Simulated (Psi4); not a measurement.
**BF: geometry relaxation (part 2 of 3)**

Continued. System: BF (13768-60-0), SMILES [B]F. Method: PBE0/aug-cc-pVQZ, RKS (Psi4 1.11). The geometry comes from this level: PBE0-D4/def2-TZVP.

Geometry of the input (Å):
```
B  0.0000  -0.0000  -0.0094
F  -0.0000  0.0000  1.2537
```

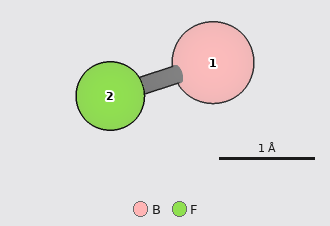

*The structure as given in the input (ball-and-stick view, seen at a tilt; atoms are numbered from 1 in the order of the input).*

## What the program printed, continued
```
	----------------------------------------------------------------------------------------------~
	   Step    Total Energy     Delta E     Max Force     RMS Force      Max Disp      RMS Disp   ~
	----------------------------------------------------------------------------------------------~
	  Convergence Criteria              o    1.50e-05 *    1.00e-05 *    6.00e-05 *    4.00e-05 *~
	----------------------------------------------------------------------------------------------~
	     1    -124.58507746   -1.25e+02 o    3.56e-03      3.56e-03      4.53e-03      4.53e-03    ~
	----------------------------------------------------------------------------------------------

Next Geometry in Ang
	Fragment 1 (Ang)

	    B   0.0000000000   0.0000000000  -0.7984868404
	    F   0.0000000000   0.0000000000   0.4622082629

    Structure for next step:
    Molecular point group: c1
    Full point group: C_inf_v

    Geometry (in Bohr), charge = 0, multiplicity = 1:

    B            0.000000000000     0.000000000000    -1.508318993998
    F            0.000000000000     0.000000000000     0.874049478947

gradient() will perform analytic gradient computation.

  ==> Geometry <==

    Molecular point group: c1
    Full point group: C_inf_v

    Geometry (in Bohr), charge = 0, multiplicity = 1:

       Center              X                  Y                   Z               Mass
    ------------   -----------------  -----------------  -----------------  -----------------
         B            0.000000000000     0.000000000000    -1.508318993998    11.009305360000
         F            0.000000000000     0.000000000000     0.874049478947    18.998403162730

  Running in c1 symmetry.

  Rotational constants: A = ************  B =      1.52171  C =      1.52171 [cm^-1]
  Rotational constants: A = ************  B =  45619.74809  C =  45619.74809 [MHz]
  Nuclear repulsion =   18.888765743431808

  Charge       = 0
  Multiplicity = 1
  Electrons    = 14
  Nalpha       = 7
  Nbeta        = 7

  ==> Algorithm <==

  SCF Algorithm Type is DF.
  DIIS enabled.
  MOM disabled.
  Fractional occupation disabled.
  Guess Type is READ.
  Energy threshold   = 1.00e-08
  Density threshold  = 1.00e-08
  Integral threshold = 1.00e-12

   => Molecular Quadrature <=

    Radial Scheme          =       TREUTLER
    Pruning Scheme         =           NONE
    Nuclear Scheme         =       TREUTLER

    Blocking Scheme        =         OCTREE
    BS radius alpha        =              1
    Pruning alpha          =              1
    Radial Points          =             99
    Spherical Points       =            590
    Total Points           =         115222
    Total Blocks           =            931
    Max Points             =            256
    Max Functions          =            160
    Weights Tolerance      =       1.00E-15

   => Loading Basis Set <=

    Name: AUG-CC-PVQZ
    Role: ORBITAL
    Keyword: BASIS

  Reading orbitals from file scr/psi4.default.44935.180.npy, no projection.

  ==> MemDFJK: Density-Fitted J/K Matrices <==

    J tasked:                   Yes
    K tasked:                   Yes
    wK tasked:                   No
    Memory [MiB]:               648
    Algorithm:                 Core
    Schwarz Cutoff:           1E-12
    Mask sparsity (%):       0.0000
    Fitting Condition:        1E-10

   => Auxiliary Basis Set <=

  Basis Set: (AUG-CC-PVQZ AUX)
    Blend: AUG-CC-PVQZ-JKFIT
    Number of shells: 68
    Number of basis functions: 284
    Number of Cartesian functions: 396
    Spherical Harmonics?: true
    Max angular momentum: 5

  Cached 100.0% of DFT collocation blocks in 0.484 [GiB].

  Minimum eigenvalue in the overlap matrix is 1.0409624970E-04.
  Reciprocal condition number of the overlap matrix is 1.8638734960E-05.
    Using symmetric orthogonalization.

  ==> Pre-Iterations <==

  SCF Guess: Orbitals guess was supplied from a previous computation.

   -------------------------------------------------------
    Irrep   Nso     Nmo     Nalpha   Nbeta   Ndocc  Nsocc
   -------------------------------------------------------
     A        160     160       7       7       7       0
   -------------------------------------------------------
    Total     160     160       7       7       7       0
   -------------------------------------------------------

  ==> Iterations <==

                           Total Energy        Delta E     RMS |[F,P]|

   @DF-RKS iter   0:  -124.58492223142441   -1.24585e+02   4.55032e-05
   @DF-RKS iter   1:  -124.58508779183875   -1.65560e-04   6.45757e-06 DIIS
   @DF-RKS iter   2:  -124.58508732560786    4.66231e-07   1.09904e-05 DIIS
   @DF-RKS iter   3:  -124.58508825565221   -9.30044e-07   6.28386e-07 DIIS
   @DF-RKS iter   4:  -124.58508826047627   -4.82406e-09   4.95062e-08 DIIS
   @DF-RKS iter   5:  -124.58508826050108   -2.48122e-11   1.39017e-08 DIIS
   @DF-RKS iter   6:  -124.58508826050318   -2.10321e-12   2.16263e-09 DIIS
  Energy and wave function converged.

  ==> Post-Iterations <==

   Electrons on quadrature grid:
      Ntotal   =   14.0000000300 ; deviation = 2.998e-08

    Final Occupation by Irrep:
              A
    DOCC [     7 ]
    NA   [     7 ]
    NB   [     7 ]

  @DF-RKS Final Energy:  -124.58508826050318

   => Energetics <=

    Nuclear Repulsion Energy =             18.8887657434318079
    One-Electron Energy =                -208.9692452317517564
    Two-Electron Energy =                  76.3335615175234921
    DFT Exchange-Correlation Energy =     -10.8381702897067207
    Empirical Dispersion Energy =           0.0000000000000000
    VV10 Nonlocal Energy =                  0.0000000000000000
    Total Energy =                       -124.5850882605031842

Computation Completed

Properties will be evaluated at   0.000000,   0.000000,   0.000000 [a0]

Properties computed using the SCF density matrix

 Multipole Moments:

 ------------------------------------------------------------------------------------
     Multipole            Electronic (a.u.)      Nuclear  (a.u.)        Total (a.u.)
 ------------------------------------------------------------------------------------

 L = 1.  Multiply by 2.5417464519 to convert [e a0] to [Debye]
 Dipole X            :         -0.0000000            0.0000000           -0.0000000
 Dipole Y            :         -0.0000000            0.0000000           -0.0000000
 Dipole Z            :          0.0715713            0.3248503            0.3964216
 Magnitude           :                                                    0.3964216

 ------------------------------------------------------------------------------------

	total time  =          6 seconds =       0.10 minutes

         ------------------------------------------------------------
                                   SCF GRAD
         ------------------------------------------------------------

  ==> Geometry <==

    Molecular point group: c1
    Full point group: C_inf_v

    Geometry (in Bohr), charge = 0, multiplicity = 1:

       Center              X                  Y                   Z               Mass
    ------------   -----------------  -----------------  -----------------  -----------------
         B            0.000000000000     0.000000000000    -1.508318993998    11.009305360000
         F            0.000000000000     0.000000000000     0.874049478947    18.998403162730

  Nuclear repulsion =   18.888765743431808

   => Molecular Quadrature <=

    Radial Scheme          =       TREUTLER
    Pruning Scheme         =           NONE
    Nuclear Scheme         =       TREUTLER

    Blocking Scheme        =         OCTREE
    BS radius alpha        =              1
    Pruning alpha          =              1
    Radial Points          =             99
    Spherical Points       =            590
    Total Points           =         115222
    Total Blocks           =            931
    Max Points             =            256
    Max Functions          =            160
    Weights Tolerance      =       1.00E-15

  -Total Gradient:
     Atom            X                  Y                   Z
    ------   -----------------  -----------------  -----------------
       1        0.000000000000     0.000000000000    -0.001206814636
       2        0.000000000000    -0.000000000000     0.001206710495

	total time  =          4 seconds =       0.07 minutes

    			-----------------------------------------

    			 OPTKING 3.0: for geometry optimizations

    			        with contributions from

    			-----------------------------------------

	                            ===> Fragment 1 <==

	 Z (Atomic Numbers)          Masses                          Geom
	       5.000000            11.009305          0.00000000  0.00000000 -1.50831899
	       9.000000            18.998403          0.00000000  0.00000000  0.87404948

	 - Coordinate -           - BOHR/RAD -       - ANG/DEG -
	 R(1,2)           =         2.382368           1.260695

	        --- Internal Coordinate Step in ANG or DEG, aJ/ANG or AJ/DEG ---
	-------------------------------------------------------------------------------
	           Coordinate      Previous         Force          Change          New
	           ----------      --------        ------          ------        ------
	               R(1,2)       1.26070       -0.00994       -0.00123       1.25947
	-------------------------------------------------------------------------------

	                                 ==> Convergence Check <==

	Measures of convergence in internal coordinates in au.

	Criteria marked as inactive (o), active & met (*), and active & unmet ( ).

	----------------------------------------------------------------------------------------------
	   Step    Total Energy     Delta E     Max Force     RMS Force      Max Disp      RMS Disp
	----------------------------------------------------------------------------------------------
	  Convergence Criteria              o    1.50e-05 *    1.00e-05 *    6.00e-05 *    4.00e-05 *
	----------------------------------------------------------------------------------------------
	     2    -124.58508826   -1.08e-05 o    1.21e-03      1.21e-03      2.32e-03      2.32e-03    ~
	----------------------------------------------------------------------------------------------

Next Geometry in Ang
	Fragment 1 (Ang)

	    B   0.0000000000   0.0000000000  -0.7975530503
	    F   0.0000000000   0.0000000000   0.4619120775

    Structure for next step:
    Molecular point group: c1
    Full point group: C_inf_v

    Geometry (in Bohr), charge = 0, multiplicity = 1:

    B            0.000000000000     0.000000000000    -1.506847428597
    F            0.000000000000     0.000000000000     0.873196727654

gradient() will perform analytic gradient computation.

  ==> Geometry <==

    Molecular point group: c1
    Full point group: C_inf_v

    Geometry (in Bohr), charge = 0, multiplicity = 1:

       Center              X                  Y                   Z               Mass
    ------------   -----------------  -----------------  -----------------  -----------------
         B            0.000000000000     0.000000000000    -1.506847428597    11.009305360000
         F            0.000000000000     0.000000000000     0.873196727654    18.998403162730

  Running in c1 symmetry.

  Rotational constants: A = ************  B =      1.52468  C =      1.52468 [cm^-1]
  Rotational constants: A = ************  B =  45708.89477  C =  45708.89477 [MHz]
  Nuclear repulsion =   18.907212238819596

  Charge       = 0
  Multiplicity = 1
  Electrons    = 14
  Nalpha       = 7
  Nbeta        = 7

   => Molecular Quadrature <=

    Radial Scheme          =       TREUTLER
    Pruning Scheme         =           NONE
    Nuclear Scheme         =       TREUTLER

    Blocking Scheme        =         OCTREE
    BS radius alpha        =              1
    Pruning alpha          =              1
    Radial Points          =             99
    Spherical Points       =            590
    Total Points           =         115218
    Total Blocks           =            932
    Max Points             =            256
    Max Functions          =            160
    Weights Tolerance      =       1.00E-15

   => Auxiliary Basis Set <=

  Basis Set: (AUG-CC-PVQZ AUX)
    Blend: AUG-CC-PVQZ-JKFIT
    Number of shells: 68
    Number of basis functions: 284
    Number of Cartesian functions: 396
    Spherical Harmonics?: true
    Max angular momentum: 5

  Cached 100.0% of DFT collocation blocks in 0.484 [GiB].

  Minimum eigenvalue in the overlap matrix is 1.0380769478E-04.
  Reciprocal condition number of the overlap matrix is 1.8583675836E-05.
    Using symmetric orthogonalization.

  ==> Iterations <==

                           Total Energy        Delta E     RMS |[F,P]|

   @DF-RKS iter   0:  -124.58499991387107   -1.24585e+02   2.34356e-05
   @DF-RKS iter   1:  -124.58508952589727   -8.96120e-05   3.31753e-06 DIIS
   @DF-RKS iter   2:  -124.58508940362968    1.22268e-07   5.63599e-06 DIIS
   @DF-RKS iter   3:  -124.58508964823373   -2.44604e-07   3.20961e-07 DIIS
   @DF-RKS iter   4:  -124.58508964949458   -1.26084e-09   2.53982e-08 DIIS
   @DF-RKS iter   5:  -124.58508964950114   -6.56541e-12   7.26905e-09 DIIS
  Energy and wave function converged.

  ==> Post-Iterations <==

   Electrons on quadrature grid:
      Ntotal   =   14.0000000303 ; deviation = 3.031e-08

    Final Occupation by Irrep:
              A
    DOCC [     7 ]
    NA   [     7 ]
    NB   [     7 ]

  @DF-RKS Final Energy:  -124.58508964950114

   => Energetics <=

    Nuclear Repulsion Energy =             18.9072122388195965
    One-Electron Energy =                -209.0024288767472456
    Two-Electron Energy =                  76.3487676674180165
    DFT Exchange-Correlation Energy =     -10.8386406789915100
    Empirical Dispersion Energy =           0.0000000000000000
    VV10 Nonlocal Energy =                  0.0000000000000000
    Total Energy =                       -124.5850896495011426

Computation Completed

Properties will be evaluated at   0.000000,   0.000000,   0.000000 [a0]

Properties computed using the SCF density matrix

 Multipole Moments:

 ------------------------------------------------------------------------------------
     Multipole            Electronic (a.u.)      Nuclear  (a.u.)        Total (a.u.)
 ------------------------------------------------------------------------------------
```

The Psi4 run behind this (2 atoms in its input, 3 SCF iterations) took 44 s on one thread of Intel Xeon at 2.7 GHz. The host was shared with other jobs, which can slow a run.
